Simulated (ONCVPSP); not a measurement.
# Pseudopotential generation for boron: ONCV, PBE

Do these settings give a usable potential? It is generated, then checked for transferability, scattering, ghosts and hardness.

The numbers are computed with ONCVPSP 4.0.1.1 (patched build) (PBE, scalar-relativistic, spin-unpolarised reference atom).

**1. The design**

The settings as typed:

| Item | Value |
| --- | --- |
| element | boron (B, Z = 5) |
| type | optimised norm-conserving Vanderbilt (ONCV) |
| frozen core | [He] |
| valence charge | 3 |
| reference configuration | 2s2 (charge +1) |
| partial waves | 2s: rc 1.40 bohr, ncon 4, nbas 9, qcut 3.8 1/bohr, 2 projectors, debl 1.5 Ha; p scattering state at 0.16 Ha: rc 1.15 bohr, ncon 3, nbas 7, qcut 8.4 1/bohr, 2 projectors, debl 1.7 Ha; d scattering state at 0.02 Ha: rc 1.45 bohr, ncon 4, nbas 7, qcut 5.8 1/bohr, 2 projectors, debl 3.3 Ha |
| local potential | polynomial inside 1.05 bohr (lpopt 5, dvloc0 1 Ha) |
| core correction | Teter function, fcfact 5.5, rcfact 1 |

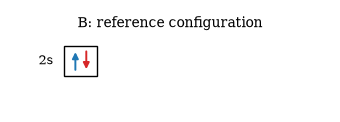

The outer shells as boxes. The arrows follow Hund's rule for the drawing; the calculation itself is spin-unpolarised.

An earlier all-electron run gives the scale for the radii.

All-electron outer shells of the reference configuration (PBE, scalar-relativistic, ld1.x):

```json
{"shell": "1s", "level (eV)": "-193.63", "outermost node (bohr)": "–", "outermost maximum (bohr)": "0.21"}
{"shell": "2s", "level (eV)": "-19.51", "outermost node (bohr)": "0.46", "outermost maximum (bohr)": "1.44"}
{"shell": "2p", "level (eV)": "-13.36", "outermost node (bohr)": "–", "outermost maximum (bohr)": "1.41"}
```

**2. Generation**

File B.dat:

```
# ATOM AND REFERENCE CONFIGURATION
# atsym  z   nc   nv     iexc    psfile
  B 5.00    1    1        4      upf
#
#   n    l    f
    1    0    2.00
    2    0    2.00
#
# PSEUDOPOTENTIAL AND OPTIMIZATION
# lmax
    2
#
#   l,   rc,      ep,       ncon, nbas, qcut
    0    1.40    0.00    4    9    3.80
    1    1.15    0.16    3    7    8.40
    2    1.45    0.02    4    7    5.80
#
# LOCAL POTENTIAL
# lloc, lpopt,  rc(5),   dvloc0
    4    5    1.05    1.00
#
# VANDERBILT-KLEINMAN-BYLANDER PROJECTORs
# l, nproj, debl
    0    2    1.50
    1    2    1.70
    2    2    3.30
#
# MODEL CORE CHARGE
# icmod, fcfact, rcfact
    3    5.50    1.00
#
# LOG DERIVATIVE ANALYSIS
# epsh1, epsh2, depsh
   -2.00    5.00    0.02
#
# OUTPUT GRID
# rlmax, drl
    6.00    0.01
#
# TEST CONFIGURATIONS
# ncnf
    4
# nvcnf
#   n    l    f
    2
    2    0    2.00
    2    1    1.00
#
    1
    2    0    1.00
#
    2
    2    0    2.00
    2    1    0.50
#
    2
    2    0    1.00
    2    1    2.00
#
```

On the command line:

```bash
$ oncvpsp.x < B.dat > B.out
```

The output, B.out (without the consistency checks and plot data):

```text
ONCVPSP  (Optimized Norm-Conservinng Vanderbilt PSeudopotential)
scalar-relativistic version 4.0.1.1, modified

#   n    l    f        energy (Ha)
    1    0    2.00    -7.1156288E+00
    2    0    2.00    -7.1701471E-01

Reference configufation results
  iterations    24
  all-electron total energy (Ha)   -2.43011379D+01

Begin loop to  construct optimized pseudo wave functions
and semi-local pseudopoentials for all angular momenta

   Wellstate for l =  0  n =  3
     eigenvalue =   0.7830
     asymptotic potential =   1.2830
     half-point radius =  2.6195

Calculating optimized projector #   1

 for l=   0

    Fraction of norm inside rc  0.337050
    Optimizing pswf for qcut=   3.79 a_B^-1,  ecut=   7.20 Ha
    Residual kinetic energy error=  5.63D-03 Ha

    Energy error per electron        Cutoff
         Ha          eV             Ha
         0.01000     0.27211        5.92
         0.00100     0.02721       32.23
         0.00010     0.00272      112.03
         0.00001     0.00027      129.73

Calculating optimized projector #   2

 for l=   0

    Fraction of norm inside rc  0.160766
    Optimizing pswf for qcut=   3.79 a_B^-1,  ecut=   7.20 Ha
    Residual kinetic energy error=  1.21D-02 Ha

    Energy error per electron        Cutoff
         Ha          eV             Ha
         0.01000     0.27211        7.46
         0.00100     0.02721       19.79
         0.00010     0.00272       95.93
         0.00001     0.00027      158.25

WARNING wellstate: moderately localized bound state found for n= 2 l=  1
WARNING scattering state with energy  0.05000000
WARNING will be used for the first projector

   Wellstate for l =  1  n =  3
     eigenvalue =   0.0500
     asymptotic potential =   0.5500
     half-point radius =  5.9784

   Wellstate for l =  1  n =  4
     eigenvalue =   1.7500
     asymptotic potential =   2.2500
     half-point radius =  3.3651

Calculating optimized projector #   1

 for l=   1

    Fraction of norm inside rc  0.089137
    Optimizing pswf for qcut=   8.41 a_B^-1,  ecut=  35.35 Ha
    Residual kinetic energy error=  1.45D-05 Ha

    Energy error per electron        Cutoff
         Ha          eV             Ha
         0.01000     0.27211       12.62
         0.00100     0.02721       21.82
         0.00010     0.00272       29.48
         0.00001     0.00027       39.22

Calculating optimized projector #   2

 for l=   1

    Fraction of norm inside rc  0.096402
    Optimizing pswf for qcut=   8.41 a_B^-1,  ecut=  35.35 Ha
    Residual kinetic energy error=  7.16D-05 Ha

    Energy error per electron        Cutoff
         Ha          eV             Ha
         0.01000     0.27211       18.10
         0.00100     0.02721       27.12
         0.00010     0.00272       34.40
         0.00001     0.00027       57.44

   Wellstate for l =  2  n =  3
     eigenvalue =   0.0200
     asymptotic potential =   0.5200
     half-point radius =  6.6897

   Wellstate for l =  2  n =  5
     eigenvalue =   3.3200
     asymptotic potential =   3.8200
     half-point radius =  3.2438

Calculating optimized projector #   1

 for l=   2

    Fraction of norm inside rc  0.015441
    Optimizing pswf for qcut=   5.79 a_B^-1,  ecut=  16.79 Ha
    Residual kinetic energy error=  8.50D-06 Ha

    Energy error per electron        Cutoff
         Ha          eV             Ha
         0.01000     0.27211        2.36
         0.00100     0.02721        5.29
         0.00010     0.00272       10.21
         0.00001     0.00027       16.34

Calculating optimized projector #   2

 for l=   2

    Fraction of norm inside rc  0.121217
    Optimizing pswf for qcut=   5.79 a_B^-1,  ecut=  16.79 Ha
    Residual kinetic energy error=  1.45D-03 Ha

    Energy error per electron        Cutoff
         Ha          eV             Ha
         0.01000     0.27211       10.48
         0.00100     0.02721       17.81
         0.00010     0.00272       24.57
         0.00001     0.00027       71.23

Construct Vanderbilt / Kleinmman-Bylander projectors

B matrix Hermiticity error, ll=   0
   1   2    5.6024E-05

  Orthonormal projector coefficients  5.8020E+00  2.2051E+00

B matrix Hermiticity error, ll=   1
   1   2    3.0563E-05

  Orthonormal projector coefficients -4.2724E+00 -1.1188E+00

B matrix Hermiticity error, ll=   2
   1   2   -2.2451E-05

  Orthonormal projector coefficients -1.9602E+00 -4.8163E-01

Model core correction analysis
  based on d2Exc/dn_idn_j

d2excae - all-electron derivatives

   -6.594106D-02

d2excps - pseudofunction derivatives with no core correction

   -6.810369D-02

rms 2nd derivative error    2.162634E-03

rmatch, rhocmatch    0.7616    0.7671

Teter function model core charge with specified parameters

d2excps - pseudofunction derivatives with core correction

   -6.815811D-02

rms 2nd derivative error    2.217048E-03

Pseudoatom total energy   -2.300137

Diagnostic tests using Vanderbilt-Kleinman-Bylander pseudopotentials
  1 or more projectors used as specified by nproj input data

   l    rcore       rmatch      e in        delta e   norm test  slope test

   0   1.4018870   1.4444513  -0.7170147  -0.0000030   1.0000211   0.9980543
   0   1.4018870   1.4444513   0.7829853   0.0000034   1.0001049   1.0001049

   1   1.1507464   1.1856856   0.0500000  -0.0000753   1.0000580   1.0000580
   1   1.1507464   1.1856856   1.7500000  -0.0000251   1.0001147   1.0001147

   2   1.4531180   1.4972378   0.0200000   0.0000114   1.0000372   1.0000372
   2   1.4531180   1.4972378   3.3200000   0.0000154   1.0001704   1.0001704

 Testing for bound ghosts
   n   l    E NL Schr. Eq   E Basis Diag.   E Cutoff

   1   0       -0.717018       -0.702974    176.50

   2   1       -0.491143       -0.423169    167.11

   3   2       -0.080068        0.227225    120.60

 Testing for highly-localized positive-energy ghosts
       l    <radius>/rc     E Basis Diag.   E Cutoff

Test configuration 0

   n   l     f        eae           eps        diff
   1   0  2.0000   -7.11562878
   2   0  2.0000   -0.71701471   -0.71701769   -2.98D-06

    Total energies and differences
      AE_ref= -2.43011379D+01  AE_tst= -2.43011379D+01  dif=  0.00D+00
      PS_ref= -2.30013670D+00  PS_tst= -2.30013670D+00  dif= -3.55D-15
      PSP excitation error=  3.55D-15

Test configuration 1

   n   l     f        eae           eps        diff
   1   0  2.0000   -6.63656389
   2   0  2.0000   -0.34702672   -0.34694985    7.69D-05
   2   1  1.0000   -0.13254806   -0.13336030   -8.12D-04

    Total energies and differences
      AE_ref= -2.43011379D+01  AE_tst= -2.46031956D+01  dif= -3.02D-01
      PS_ref= -2.30013670D+00  PS_tst= -2.60307623D+00  dif= -3.03D-01
      PSP excitation error=  8.82D-04

Test configuration 2

   n   l     f        eae           eps        diff
   1   0  2.0000   -7.76055369
   2   0  1.0000   -1.15669543   -1.15451001    2.19D-03

    Total energies and differences
      AE_ref= -2.43011379D+01  AE_tst= -2.33668887D+01  dif=  9.34D-01
      PS_ref= -2.30013670D+00  PS_tst= -1.36665807D+00  dif=  9.33D-01
      PSP excitation error=  7.71D-04

Test configuration 3

   n   l     f        eae           eps        diff
   1   0  2.0000   -6.85128711
   2   0  2.0000   -0.51925661   -0.51962199   -3.65D-04
   2   1  0.5000   -0.29720320   -0.29830255   -1.10D-03

    Total energies and differences
      AE_ref= -2.43011379D+01  AE_tst= -2.44970902D+01  dif= -1.96D-01
      PS_ref= -2.30013670D+00  PS_tst= -2.49646059D+00  dif= -1.96D-01
      PSP excitation error=  3.72D-04

Test configuration 4

   n   l     f        eae           eps        diff
   1   0  2.0000   -6.67883813
   2   0  1.0000   -0.36458281   -0.36398224    6.01D-04
   2   1  2.0000   -0.14913075   -0.14989862   -7.68D-04

    Total energies and differences
      AE_ref= -2.43011379D+01  AE_tst= -2.43881806D+01  dif= -8.70D-02
      PS_ref= -2.30013670D+00  PS_tst= -2.38917222D+00  dif= -8.90D-02
      PSP excitation error=  1.99D-03
```

It took 2.8 s on 1 thread of Neoverse-V2, shared host.

The projector energies used in the p channel were 0.050, 1.750 Ha; the program set a typed value aside.

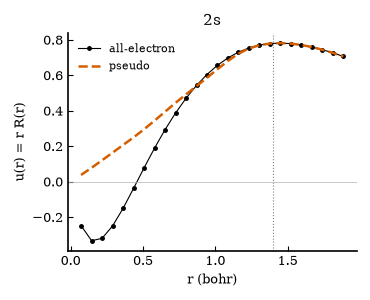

Bound waves of the atom and their pseudo partners (2s), with the matching radii dotted. The curves join 26 sampled radii.

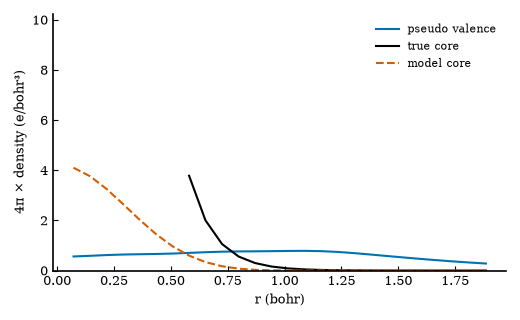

Valence density, true core and model core. The true core is left out near the nucleus, where the program caps it.

**3. The configuration tests of the same run**

Excitation and ionisation energies from 2s2, with the error of the potential.

```tsv
valence configuration	charge	ΔE all-electron (eV)	error AE − PS (meV)
2s2 2p1	0	-8.219	+24
2s1	+2	25.422	+21
2s2 2p0.5	+0.5	-5.332	+10
2s1 2p2	0	-2.369	+54
```

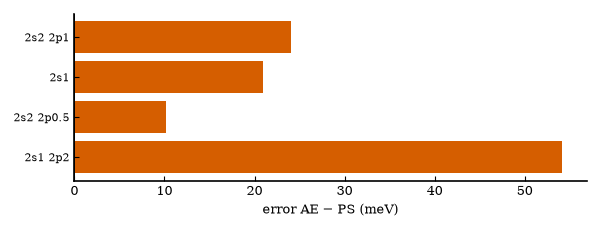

Error of the potential in each test configuration.

**4. Logarithmic derivatives**

Taken from the files of the generation run. The phase is arctan(r·R′/R) of the radial function R, unwrapped, with energies in Ha. A pole is an energy at which the radial function vanishes at the test radius. The pseudo phase is shifted by a multiple of π to meet the all-electron one at the reference energy. Levels narrower than the energy grid can be missing from the poles. The last column is the largest difference on the grid between −0.5 and +0.5 Ha.

| channel | radius (bohr) | reference (Ha) | poles AE | poles PS | window around the reference with phases within 0.05 rad (Ha) | largest difference near zero (rad) |
| --- | --- | --- | --- | --- | --- | --- |
| s | 1.42 | -0.72 | 2.17 | 2.17 | below 4.7 | 0.000 |
| p | 1.16 | 0.05 | 2.80 | 2.80 | the whole range | 0.000 |
| d | 1.47 | 0.02 | none | none | the whole range | 0.000 |

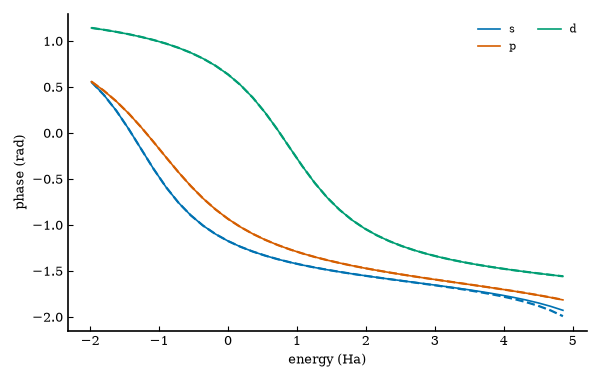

All-electron (solid) and pseudo (dashed) phases against energy.

**5. Convergence and ghost test**

From the same output: the cutoffs (Ha) at which the residual kinetic energy of the hardest occupied pseudo-wave falls to 1 and 0.1 mHa per electron are 32 Ha and 112 Ha.

The program's own ghost test: no bound ghost flagged; no localised positive-energy state flagged.

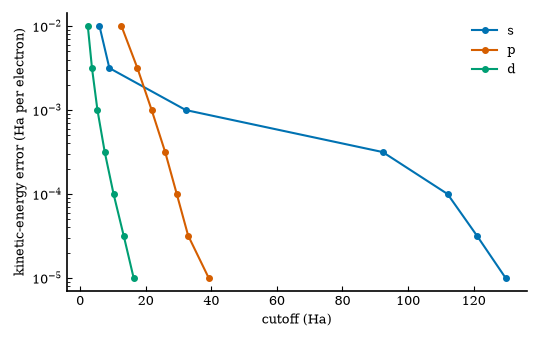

Convergence profile of the first projector's wave in each channel.

**6. Summary of results**

| quantity | value |
| --- | --- |
| cutoffs for 1 and 0.1 mHa per electron, occupied waves | 32 Ha and 112 Ha |
| bound ghosts | none found |
| GHOST(+) flags | none at low energy |
| largest test error (AE − PS) | +54 meV, for 2s1 2p2 |
| largest phase difference near zero energy, channels read | 0.000 rad |
| rms error of d²Exc/dn², without and with the model core | 2.16 and 2.22 mHa |
| projector energies reset by the program | p: 0.050, 1.750 Ha |

The worst unpolarised test, 2s1 2p2, is off by 54 meV on 2.4 eV; by total energies transferability rates as fair. By its cutoff, 32 Ha for the looser tolerance, it is of middling hardness. The tighter tolerance needs 112 Ha, and converged work needs a cutoff nearer that. It is free of bound ghosts as far as tested. Near zero energy the phases of the channels with partial waves agree within 0.001 rad.
